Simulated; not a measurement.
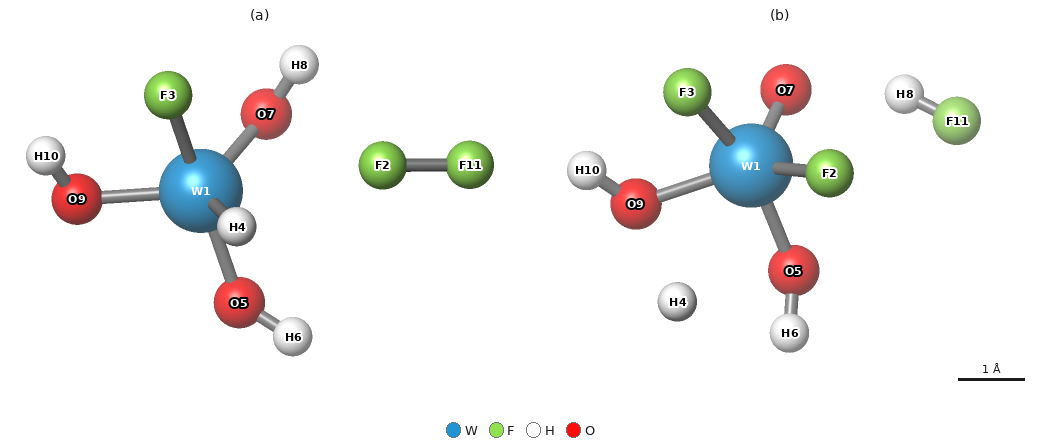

The structure of WH$_{4}$O$_{3}$F$_{3}$ (multiplicity 2) before (left) and after (right) a relaxation, at one scale.

The picture is a ball-and-stick view, seen face on.

The run was meant to prepare an end point of a later path (reaction) calculation, from a guessed geometry; whether the relaxed structure still is that end point isn't judged here.

Method: UKS PBE/def2-SVP. Settings: collinear spin; force threshold 0.03 eV/Å; at most 50 steps.

### Summarise the run.

The energy falls by 521.8 kJ/mol in 31 accepted moves (34 points after the start). The largest force component goes from 5.5 to 0.0084 eV/Å. The line search rejected the trial steps at points 5, 30, 33 of the run, counted from 0. The largest moves after the best rigid fit, 2.00 Å, are those of H4 and F11. Largest moves by element: H 2.00 Å, F 1.99 Å, O 0.72 Å, W 0.65 Å. Among the contacts that change: H8–F11 3.507 → 0.944 Å, F2–F11 1.335 → 3.239 Å, W1–H4 1.708 → 3.355 Å, W1–F2 3.045 → 1.883 Å. New bonds form, among them: H8–F11 (3.51 → 0.94 Å), W1–F2 (3.04 → 1.88 Å). Bonds break, among them: F2–F11 (1.34 → 3.24 Å), O7–H8 (0.98 → 1.81 Å), W1–H4 (1.71 → 3.35 Å). Bond angles that change, for instance: O5–W1–O9 103.3° → 87.7°, O7–W1–O9 121.5° → 108.5°, F3–W1–O7 91.5° → 100.5°. The run took 2.4 min on 4 threads of Arm Neoverse V2 (shared host), peak memory 0.25 GiB.

Limits of the set-up: the start holds two separate molecules, 2.4 Å apart at their closest, whose relative position is a soft coordinate and is computed without a dispersion correction.
